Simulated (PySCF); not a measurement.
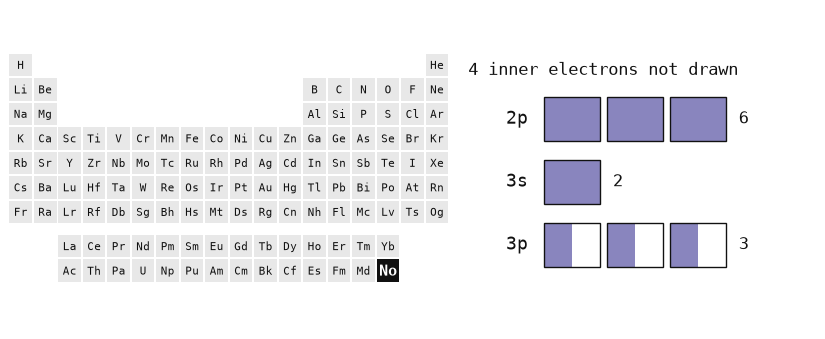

Fig. 1: Left, the place of nobelium in the periodic table; right, the outer shells of the nominal configuration: a box for each of the 2l + 1 orbitals, shaded by the share of the shell that is filled, with the electron count at the right.

**Atomic calculation for No⁸⁷⁺**

System: No⁸⁷⁺, configuration 1s2 2s2 2p6 3s2 3p3, multiplicity 4.
Method: unrestricted HF, even-tempered 16s10p4d4f, non-relativistic, point nucleus (PySCF).

**Output (extracts)**
```
damping factor = 0
level_shift factor = 0
DIIS = <class 'pyscf.scf.diis.CDIIS'>
diis_start_cycle = 1
diis_space = 10
diis_damp = 0
SCF conv_tol = 1e-09
SCF conv_tol_grad = None
number electrons alpha = 9  beta = 6
cycle= 1 E= -22309.0678840817  delta_E= 2.55e-11  |g|= 1.2e-06  |ddm|= 9.74e-07
converged SCF energy = -22309.0678840817  <S^2> = 3.750015  2S+1 = 4.0000075
```

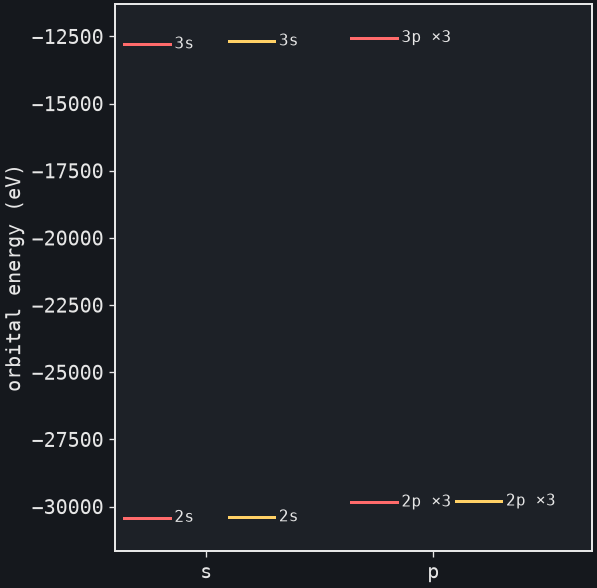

Fig. 2: Orbital energies of the mean field, from the top down to −30.42 keV, by angular momentum, α spin at the left of each column and β at the right; ×n counts the orbitals under one label. The highest filled orbital is 3p α at −12.56 keV, the lowest empty one p β at −12.34 keV.

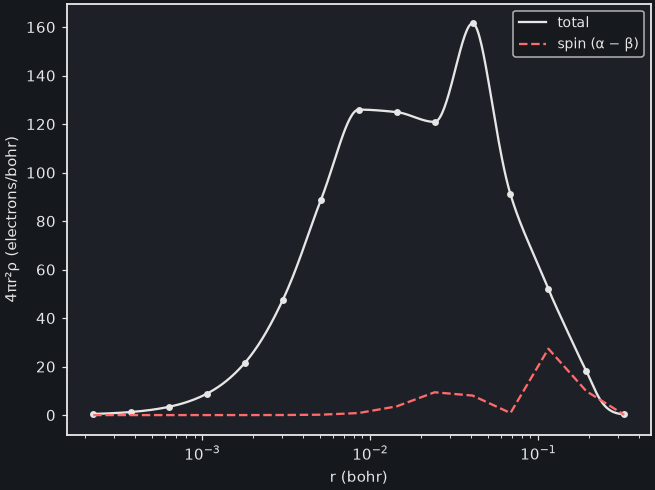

Fig. 3: Spherically averaged radial density 4πr²ρ of the mean field and its spin part; markers are the stored points, which are sparse, and the line is a monotone interpolation between them. The largest stored value is 162 electrons/bohr at r = 0.041 bohr. Root-mean-square radii of the shells: 1s 0.0171, 2p 0.0564, 2s 0.0659, 3p 0.144, 3s 0.153 bohr.

**Input file**
```python
from pyscf import gto, scf, dft, mp, cc
mol = gto.M(atom="No 0 0 0", charge=87, spin=3, symmetry="D2h",
            basis=gto.etbs([(0, 16, 35, 2.5), (1, 10, 45, 2.5), (2, 4, 170, 2.7), (3, 4, 250, 2.7)]))
mf = scf.UHF(mol)
mf.irrep_nelec = {'Ag': (3, 3), 'B1u': (2, 1), 'B2u': (2, 1), 'B3u': (2, 1)}
mf.kernel()
```

The script is an equivalent of what the driver set up; the driver started from orbitals of its own, so the log can be shorter than this script's would be, and it computed the properties (radii, ⟨L²⟩, response) afterwards. It held the occupations shell by shell, which the script's counts by irreducible representation don't always enforce.

**Summary**

- outcome: converged
- total energy: −22309.0679 hartree
- kinetic energy: 22307.4533 hartree
- −E/T (1 by the virial theorem at the basis-set limit): 1.0001
- ⟨S²⟩: 3.750
- SCF iterations: 1
- hardware: 1 CPU thread, shared host
- CPU time: 2.5 s (integrals apart)

**Notes**

Relativity is left out, which matters for an atom this heavy.
